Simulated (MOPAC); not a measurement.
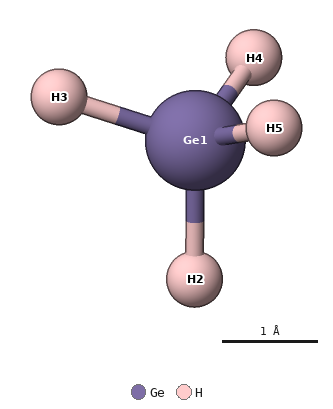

Figure 1. The input geometry (ball-and-stick view, seen at a tilt; atoms are numbered from 1 in the order of the input). Sticks mark near contacts. Bond lengths as drawn: Ge–H 1.53 Å.

# Frequency calculation of GeH$_{4}$

The run: frequency calculation of GeH$_{4}$, SMILES [GeH4]. Method and program: PM6, closed shell (MOPAC 23.2.5).

The geometry was optimised with PM6.

## The input (mol.mop)
```
PM6 THERMO FORCE AUX(PRECISION=9) THREADS=1
GeH4

Ge    -0.009522 +1    -0.004713 +1    -0.001160 +1
H      1.137792 +1    -0.751127 +1     0.682985 +1
H     -1.248671 +1    -0.041693 +1     0.895939 +1
H     -0.328396 +1    -0.675467 +1    -1.339057 +1
H      0.401175 +1     1.449129 +1    -0.244690 +1
```

Run on 1 thread of Arm Neoverse N1, 16 GiB of memory available, shared host.

Launched with:
```bash
mopac mol.mop
```

## What the program printed
```
MOPAC v23.2.5
PM6 CALCULATION RESULTS

 *  PM6        - The PM6 Hamiltonian to be used
 *  FORCE      - FORCE CALCULATION SPECIFIED
 *  THREADS=1  - MULTI-THREADING NOT USED
 *  AUX        - OUTPUT AUXILIARY INFORMATION
 *  THERMO     - THERMODYNAMIC QUANTITIES TO BE CALCULATED
PM6 THERMO FORCE AUX(PRECISION=9) THREADS=1
 GeH4

   ATOM   CHEMICAL          X               Y               Z
  NUMBER   SYMBOL      (ANGSTROMS)     (ANGSTROMS)     (ANGSTROMS)

     1      Ge         -0.00952200  *  -0.00471300  *  -0.00116000  *
     2       H          1.13779200  *  -0.75112700  *   0.68298500  *
     3       H         -1.24867100  *  -0.04169300  *   0.89593900  *
     4       H         -0.32839600  *  -0.67546700  *  -1.33905700  *
     5       H          0.40117500  *   1.44912900  *  -0.24469000  *

          CARTESIAN COORDINATES

    NO.       ATOM           X           Y           Z

     1        Ge         -0.0095     -0.0047     -0.0012
     2         H          1.1378     -0.7511      0.6830
     3         H         -1.2487     -0.0417      0.8959
     4         H         -0.3284     -0.6755     -1.3391
     5         H          0.4012      1.4491     -0.2447

           Empirical Formula: H4 Ge  =     5 atoms

      MOLECULAR POINT GROUP   :   Td

      RHF CALCULATION, NO. OF DOUBLY OCCUPIED LEVELS = 4

          HEAT OF FORMATION =      17.354657 KCALS/MOLE

          CARTESIAN COORDINATE DERIVATIVES

   NUMBER  ATOM         X            Y            Z

     1      Ge      0.009637    -0.003114    -0.002190
     2       H     -0.016409     0.002541     0.001915
     3       H      0.003919     0.006068     0.011735
     4       H      0.002543     0.007336    -0.011681
     5       H      0.000310    -0.012831     0.000222

 DIPOLE           X         Y         Z       TOTAL
 POINT-CHG.    -0.000    -0.000     0.000     0.000
 HYBRID         0.000    -0.000     0.000     0.000
 SUM            0.000    -0.000     0.000     0.000

          GRADIENT NORM =   0.03063

          MOLECULAR WEIGHT =   76.62

          ROTATIONAL CONSTANTS IN CM(-1)

          A =    2.67884571   B =    2.67851588   C =    2.67828526

           PRINCIPAL MOMENTS OF INERTIA IN UNITS OF 10**(-40)*GRAM-CM**2

          A =       10.4496   B =       10.4508   C =       10.4517

          ORIENTATION OF MOLECULE IN FORCE CALCULATION

    NO.       ATOM         X         Y         Z

     1         Ge      -0.0000    0.0000   -0.0000
     2          H       1.5302    0.0000   -0.0000
     3          H      -0.5100    1.4428   -0.0000
     4          H      -0.5101   -0.7211    1.2495
     5          H      -0.5101   -0.7217   -1.2492

    FIRST DERIVATIVES WILL BE USED IN THE CALCULATION OF SECOND DERIVATIVES

          ESTIMATED TIME TO COMPLETE CALCULATION =        0.23 SECONDS

    FOR POINT-GROUP Td   THERE ARE  24 UNIQUE SYMMETRY FUNCTIONS.

 STEP:   1 TIME =     0.00 SECS, INTEGRAL =      0.00 TIME LEFT: 172799.99
 STEP:   2 TIME =     0.00 SECS, INTEGRAL =      0.00 TIME LEFT: 172799.99
 STEP:   3 TIME =     0.00 SECS, INTEGRAL =      0.00 TIME LEFT: 172799.99
 STEP:   4 TIME =     0.00 SECS, INTEGRAL =      0.00 TIME LEFT: 172799.99
 STEP:   5 TIME =     0.00 SECS, INTEGRAL =      0.00 TIME LEFT: 172799.99
 STEP:   6 TIME =     0.00 SECS, INTEGRAL =      0.00 TIME LEFT: 172799.99
 STEP:   7                       INTEGRAL =      0.00 TIME LEFT: 172799.99
 STEP:   8                       INTEGRAL =      0.00 TIME LEFT: 172799.99
 STEP:   9                       INTEGRAL =      0.00 TIME LEFT: 172799.99
 STEP:  10                       INTEGRAL =      0.00 TIME LEFT: 172799.99
 STEP:  11                       INTEGRAL =      0.00 TIME LEFT: 172799.99
 STEP:  12                       INTEGRAL =      0.00 TIME LEFT: 172799.99
 STEP:  13                       INTEGRAL =      0.00 TIME LEFT: 172799.99
 STEP:  14                       INTEGRAL =      0.00 TIME LEFT: 172799.99
 STEP:  15                       INTEGRAL =      0.00 TIME LEFT: 172799.99

(To convert to Hartree/Bohr^2, multiply by (10^(-21) x N x a0^2)/(4.184 x 627.51) =  0.0642)

           FORCE MATRIX IN MILLIDYNES/ANGSTROM

                 Ge  1       H  2       H  3       H  4       H  5
 ------------------------------------------------------------------
    Ge    1   7.094651
     H    2   2.704578   3.090318
     H    3   2.704140   0.229166   3.090318
     H    4   2.704219   0.229360   0.229360   3.090318
     H    5   2.703919   0.229207   0.229207   0.229207   3.090318

          HEAT OF FORMATION =      17.354657 KCALS/MOLE

          ZERO POINT ENERGY      18.739 KCAL/MOL

           NORMAL COORDINATE ANALYSIS (Total motion = 1 Angstrom)

   Root No.       1         2         3         4         5         6         7         8

                 1 T2      1 T2      1 T2      1 E       1 E       2 T2      2 T2      2 T2

                 745.0     745.0     745.0     856.0     856.0    2259.7    2259.7    2259.7

           1   -0.0109   -0.0045    0.0021    0.0000    0.0000    0.0042    0.0018   -0.0074
           2   -0.0044    0.0058   -0.0094    0.0000   -0.0000   -0.0071    0.0032   -0.0034
           3    0.0026   -0.0091   -0.0070   -0.0000    0.0000   -0.0021   -0.0075   -0.0032
           4    0.0193    0.0079   -0.0038    0.0000    0.0000   -0.2517   -0.1065    0.4445
           5    0.1149   -0.1510    0.2446    0.2494   -0.0177   -0.0219    0.0099   -0.0105
           6   -0.0669    0.2370    0.1832    0.0177    0.2494   -0.0064   -0.0229   -0.0099
           7    0.2890    0.0603    0.0217    0.2351   -0.0167   -0.1578    0.0569   -0.0386
           8    0.1031    0.0083    0.0257    0.0831   -0.0060    0.4610   -0.1356    0.0343
           9   -0.0669    0.2369    0.1833   -0.0178   -0.2494   -0.0065   -0.0229   -0.0099
          10    0.2215    0.1867   -0.0392   -0.1031    0.2120    0.0185   -0.1672    0.0076
          11    0.0254   -0.0518    0.2679   -0.1765   -0.1321   -0.0140   -0.2342    0.0324
          12    0.0882    0.0651    0.1429   -0.1439    0.0103   -0.0201    0.4001   -0.0842
          13    0.2554    0.0665   -0.1322   -0.1320   -0.1952    0.0898    0.0894    0.1185
          14    0.0734   -0.2218    0.1363   -0.1560    0.1558    0.0870    0.1287    0.1894
          15   -0.1388    0.1144   -0.0043    0.1440   -0.0103    0.1820    0.1827    0.3360

   Root No.       9

                 1 A1

                2382.3

           1   -0.0000
           2    0.0000
           3    0.0000
           4    0.2500
           5   -0.0000
           6   -0.0000
           7   -0.0833
           8    0.2357
           9   -0.0000
          10   -0.0833
          11   -0.1178
          12    0.2041
          13   -0.0833
          14   -0.1179
          15   -0.2041

           MASS-WEIGHTED COORDINATE ANALYSIS (NORMAL COORDINATES)

   Root No.       1         2         3         4         5         6         7         8

                 1 T2      1 T2      1 T2      1 E       1 E       2 T2      2 T2      2 T2

                 745.0     745.0     745.0     856.0     856.0    2259.7    2259.7    2259.7

           1   -0.1766   -0.0760    0.0321    0.0000    0.0000    0.0595    0.0257   -0.1021
           2   -0.0711    0.1018   -0.1502    0.0000   -0.0000   -0.1011    0.0467   -0.0471
           3    0.0418   -0.1478   -0.1200   -0.0000    0.0000   -0.0294   -0.1085   -0.0445
           4    0.0369    0.0159   -0.0067    0.0000    0.0000   -0.4218   -0.1825    0.7239
           5    0.2189   -0.3135    0.4623    0.4987   -0.0357   -0.0366    0.0169   -0.0171
           6   -0.1286    0.4549    0.3693    0.0357    0.4987   -0.0107   -0.0393   -0.0161
           7    0.5514    0.1178    0.0468    0.4702   -0.0337   -0.2644    0.0975   -0.0628
           8    0.1967    0.0149    0.0504    0.1662   -0.0121    0.7724   -0.2325    0.0559
           9   -0.1286    0.4548    0.3695   -0.0358   -0.4987   -0.0108   -0.0393   -0.0161
          10    0.4225    0.3710   -0.0626   -0.2059    0.4241    0.0310   -0.2868    0.0124
          11    0.0479   -0.1197    0.5136   -0.3532   -0.2641   -0.0234   -0.4017    0.0528
          12    0.1678    0.1190    0.2805   -0.2879    0.0207   -0.0337    0.6863   -0.1372
          13    0.4878    0.1402   -0.2500   -0.2643   -0.3903    0.1504    0.1534    0.1930
          14    0.1401   -0.4460    0.2484   -0.3117    0.3118    0.1457    0.2208    0.3084
          15   -0.2652    0.2255   -0.0010    0.2880   -0.0208    0.3048    0.3135    0.5472

   Root No.       9

                 1 A1

                2382.3

           1   -0.0000
           2    0.0000
           3    0.0000
           4    0.5000
           5   -0.0000
           6   -0.0000
           7   -0.1667
           8    0.4714
           9   -0.0001
          10   -0.1667
          11   -0.2356
          12    0.4083
          13   -0.1667
          14   -0.2358
          15   -0.4082

          DESCRIPTION OF VIBRATIONS

 VIBRATION          3    1T2         ATOM PAIR     ENERGY CONTRIBUTION    RADIAL
 FREQUENCY           744.96         Ge1 -- H 2         +34.3% ( 52.0%)      0.2%
 TRANSITION DIPOLE   0.5730         Ge1 -- H 4         +34.0% ( 51.8%)      0.3%
 TRAVEL (Ang.)       0.4846         Ge1 -- H 3         +16.6% ( 36.2%)     12.1%
 REDUCED MASS        0.3849         Ge1 -- H 5         +15.1% ( 34.6%)     14.5%
 EFFECTIVE MASS      1.9516
 FORCE CONSTANT      0.1259

 VIBRATION          5    1E          ATOM PAIR     ENERGY CONTRIBUTION    RADIAL
 FREQUENCY           856.04         Ge1 -- H 5         +25.0% ( 36.6%)      0.0%
 TRANSITION DIPOLE   0.0000         Ge1 -- H 2         +25.0% ( 36.6%)      0.0%
 TRAVEL (Ang.)       0.5591         Ge1 -- H 4         +25.0% ( 36.6%)      0.0%
 REDUCED MASS        0.2520         Ge1 -- H 3         +25.0% ( 36.6%)      0.0%
 EFFECTIVE MASS      1.0079
 FORCE CONSTANT      0.1088

 VIBRATION          8    2T2         ATOM PAIR     ENERGY CONTRIBUTION    RADIAL
 FREQUENCY          2259.69         Ge1 -- H 2         +53.4% ( 73.9%)     99.8%
 TRANSITION DIPOLE   0.6213         Ge1 -- H 5         +43.9% ( 67.1%)     99.6%
 TRAVEL (Ang.)       0.2490         Ge1 -- H 4          +2.1% ( 14.5%)     81.8%
 REDUCED MASS        0.4812         Ge1 -- H 3          +0.6% (  7.7%)     54.5%
 EFFECTIVE MASS      1.2441
 FORCE CONSTANT      1.4478

 VIBRATION          9    1A1         ATOM PAIR     ENERGY CONTRIBUTION    RADIAL
 FREQUENCY          2382.27         Ge1 -- H 2         +25.0% ( 47.7%)    100.0%
 TRANSITION DIPOLE   0.0000         Ge1 -- H 5         +25.0% ( 47.7%)    100.0%
 TRAVEL (Ang.)       0.3352         Ge1 -- H 4         +25.0% ( 47.7%)    100.0%
 REDUCED MASS        0.2520         Ge1 -- H 3         +25.0% ( 47.7%)    100.0%
 EFFECTIVE MASS      1.0079
 FORCE CONSTANT      0.8425

      SYMMETRY NUMBER FOR POINT-GROUP Td  = 12

          SYSTEM IS A GROUND STATE

 GeH4

          MOLECULE IS NOT LINEAR

          THERE ARE  9 GENUINE VIBRATIONS IN THIS SYSTEM
          THIS THERMODYNAMICS CALCULATION IS LIMITED TO
          MOLECULES WHICH HAVE NO INTERNAL ROTATIONS

                    CALCULATED THERMODYNAMIC PROPERTIES
                                          *
   TEMP. (K)   PARTITION FUNCTION   H.O.F.    ENTHALPY  HEAT CAPACITY ENTROPY
                                   KCAL/MOL   CAL/MOLE    CAL/K/MOL  CAL/K/MOL

 298.00  VIB.     0.1123D+01                   260.2903     3.3750     1.1035
         ROT.     0.1004D+03                   888.2803     2.9808    12.1408
         INT.     0.1128D+03                  1148.5706     6.3558    13.2444
         TRA.     0.6484D+27                  1480.4672     4.9680    38.9220
         TOT.                       17.355    2629.0378    11.3238    52.1664

 200.00  VIB.     0.1019D+01                    40.5876     1.1337     0.2395
         ROT.     0.5522D+02                   596.1613     2.9808    10.9521
         INT.     0.5624D+02                   636.7488     4.1145    11.1916
         TRA.     0.3565D+27                   993.6021     4.9680    36.9409
         TOT.                       16.356    1630.3510     9.0825    48.1325

 210.00  VIB.     0.1024D+01                    52.9721     1.3450     0.2999
         ROT.     0.5941D+02                   625.9693     2.9808    11.0976
         INT.     0.6085D+02                   678.9414     4.3259    11.3974
         TRA.     0.3836D+27                  1043.2822     4.9680    37.1833
         TOT.                       16.448    1722.2237     9.2939    48.5807

 220.00  VIB.     0.1031D+01                    67.5199     1.5659     0.3675
         ROT.     0.6371D+02                   655.7774     2.9808    11.2362
         INT.     0.6568D+02                   723.2973     4.5467    11.6037
         TRA.     0.4113D+27                  1092.9623     4.9680    37.4144
         TOT.                       16.542    1816.2597     9.5147    49.0181

 230.00  VIB.     0.1039D+01                    84.3124     1.7936     0.4421
         ROT.     0.6810D+02                   685.5855     2.9808    11.3687
         INT.     0.7074D+02                   769.8979     4.7744    11.8108
         TRA.     0.4397D+27                  1142.6424     4.9680    37.6352
         TOT.                       16.638    1912.5403     9.7424    49.4461

 240.00  VIB.     0.1048D+01                   103.4063     2.0258     0.5233
         ROT.     0.7259D+02                   715.3935     2.9808    11.4956
         INT.     0.7605D+02                   818.7998     5.0066    12.0189
         TRA.     0.4686D+27                  1192.3226     4.9680    37.8466
         TOT.                       16.737    2011.1224     9.9746    49.8656

 250.00  VIB.     0.1058D+01                   124.8364     2.2605     0.6108
         ROT.     0.7717D+02                   745.2016     2.9808    11.6173
         INT.     0.8162D+02                   870.0380     5.2413    12.2281
         TRA.     0.4982D+27                  1242.0027     4.9680    38.0495
         TOT.                       16.838    2112.0407    10.2093    50.2775

 260.00  VIB.     0.1069D+01                   148.6188     2.4960     0.7040
         ROT.     0.8185D+02                   775.0097     2.9808    11.7342
         INT.     0.8749D+02                   923.6285     5.4768    12.4382
         TRA.     0.5284D+27                  1291.6828     4.9680    38.2443
         TOT.                       16.941    2215.3113    10.4448    50.6825

 270.00  VIB.     0.1081D+01                   174.7534     2.7307     0.8026
         ROT.     0.8662D+02                   804.8177     2.9808    11.8467
         INT.     0.9366D+02                   979.5711     5.7115    12.6493
         TRA.     0.5592D+27                  1341.3629     4.9680    38.4318
         TOT.                       17.047    2320.9340    10.6795    51.0811

 280.00  VIB.     0.1095D+01                   203.2266     2.9635     0.9062
         ROT.     0.9147D+02                   834.6258     2.9808    11.9551
         INT.     0.1002D+03                  1037.8524     5.9444    12.8613
         TRA.     0.5906D+27                  1391.0430     4.9680    38.6125
         TOT.                       17.155    2428.8954    10.9124    51.4737

 290.00  VIB.     0.1110D+01                   234.0147     3.1935     1.0142
         ROT.     0.9642D+02                   864.4339     2.9808    12.0597
         INT.     0.1070D+03                  1098.4486     6.1743    13.0739
         TRA.     0.6225D+27                  1440.7231     4.9680    38.7868
         TOT.                       17.265    2539.1717    11.1423    51.8607

 300.00  VIB.     0.1126D+01                   267.0853     3.4199     1.1263
         ROT.     0.1014D+03                   894.2419     2.9808    12.1608
         INT.     0.1142D+03                  1161.3272     6.4007    13.2870
         TRA.     0.6550D+27                  1490.4032     4.9680    38.9552
         TOT.                       17.377    2651.7304    11.3688    52.2422

 310.00  VIB.     0.1144D+01                   302.3998     3.6422     1.2420
         ROT.     0.1066D+03                   924.0500     2.9808    12.2585
         INT.     0.1219D+03                  1226.4498     6.6231    13.5005
         TRA.     0.6880D+27                  1540.0833     4.9680    39.1181
         TOT.                       17.492    2766.5331    11.5911    52.6187

 320.00  VIB.     0.1162D+01                   339.9153     3.8601     1.3611
         ROT.     0.1118D+03                   953.8580     2.9808    12.3531
         INT.     0.1299D+03                  1293.7734     6.8409    13.7143
         TRA.     0.7215D+27                  1589.7634     4.9680    39.2759
         TOT.                       17.609    2883.5368    11.8089    52.9901

 330.00  VIB.     0.1182D+01                   379.5859     4.0732     1.4832
         ROT.     0.1170D+03                   983.6661     2.9808    12.4449
         INT.     0.1384D+03                  1363.2520     7.0540    13.9280
         TRA.     0.7556D+27                  1639.4435     4.9680    39.4287
         TOT.                       17.728    3002.6955    12.0220    53.3568

 340.00  VIB.     0.1204D+01                   421.3639     4.2816     1.6079
         ROT.     0.1224D+03                  1013.4742     2.9808    12.5338
         INT.     0.1473D+03                  1434.8381     7.2624    14.1417
         TRA.     0.7902D+27                  1689.1236     4.9680    39.5770
         TOT.                       17.850    3123.9617    12.2304    53.7188

 350.00  VIB.     0.1227D+01                   465.2009     4.4850     1.7349
         ROT.     0.1278D+03                  1043.2822     2.9808    12.6202
         INT.     0.1568D+03                  1508.4832     7.4659    14.3552
         TRA.     0.8253D+27                  1738.8037     4.9680    39.7211
         TOT.                       17.973    3247.2869    12.4339    54.0763

 360.00  VIB.     0.1251D+01                   511.0488     4.6837     1.8641
         ROT.     0.1334D+03                  1073.0903     2.9808    12.7042
         INT.     0.1668D+03                  1584.1391     7.6645    14.5683
         TRA.     0.8610D+27                  1788.4838     4.9680    39.8610
         TOT.                       18.098    3372.6229    12.6325    54.4293

 370.00  VIB.     0.1276D+01                   558.8599     4.8777     1.9951
         ROT.     0.1389D+03                  1102.8984     2.9808    12.7859
         INT.     0.1773D+03                  1661.7583     7.8585    14.7810
         TRA.     0.8971D+27                  1838.1639     4.9680    39.9971
         TOT.                       18.226    3499.9222    12.8265    54.7781

 380.00  VIB.     0.1303D+01                   608.5880     5.0672     2.1277
         ROT.     0.1446D+03                  1132.7064     2.9808    12.8654
         INT.     0.1885D+03                  1741.2945     8.0480    14.9931
         TRA.     0.9337D+27                  1887.8440     4.9680    40.1296
         TOT.                       18.355    3629.1385    13.0160    55.1227

 390.00  VIB.     0.1331D+01                   660.1884     5.2522     2.2617
         ROT.     0.1504D+03                  1162.5145     2.9808    12.9428
         INT.     0.2002D+03                  1822.7029     8.2330    15.2045
         TRA.     0.9708D+27                  1937.5242     4.9680    40.2587
         TOT.                       18.486    3760.2270    13.2010    55.4632

 400.00  VIB.     0.1361D+01                   713.6180     5.4330     2.3970
         ROT.     0.1562D+03                  1192.3226     2.9808    13.0183
         INT.     0.2126D+03                  1905.9405     8.4138    15.4152
         TRA.     0.1008D+28                  1987.2043     4.9680    40.3845
         TOT.                       18.619    3893.1448    13.3819    55.7997

   *: NOTE: HEATS OF FORMATION ARE RELATIVE TO THE
            ELEMENTS IN THEIR STANDARD STATE AT 298K
              (=  Standard Enthalpy of Formation).

            Hvib:  Zero-point energy is not included.
                   frequencies of less than zero cm-1 are not included.
            Hrot = (3/2)RT
            Htra = (3/2)RT + pV = (5/2)RT

            Heat capacity is Cp, not Cv

           FORCE CONSTANT IN CARTESIAN COORDINATES (Millidynes/A)

    ATOM   CHEMICAL       X               Y               Z
   NUMBER   SYMBOL  FORCE CONSTANT  FORCE CONSTANT  FORCE CONSTANT

      1      Ge        4.096072        4.096072        4.096072
      2       H        3.072360        0.233406        0.233406
      3       H        0.548809        2.756956        0.233406
      4       H        0.548839        0.863614        2.126719
      5       H        0.548888        0.864919        2.125364

 *                    *
 * JOB ENDED NORMALLY *
 *                    *

 TOTAL JOB TIME:             0.05 SECONDS

 == MOPAC DONE ==
```

## Results in brief

- outcome: converged
- heat of formation: 17.35 kcal/mol
- basis functions: 8
- zero-point energy: 0.029863 hartree
- wavenumbers, lowest and highest: 745 and 2382 cm⁻¹
- peak memory: 0.083 GiB

MOPAC's energies along a path are heats of formation.
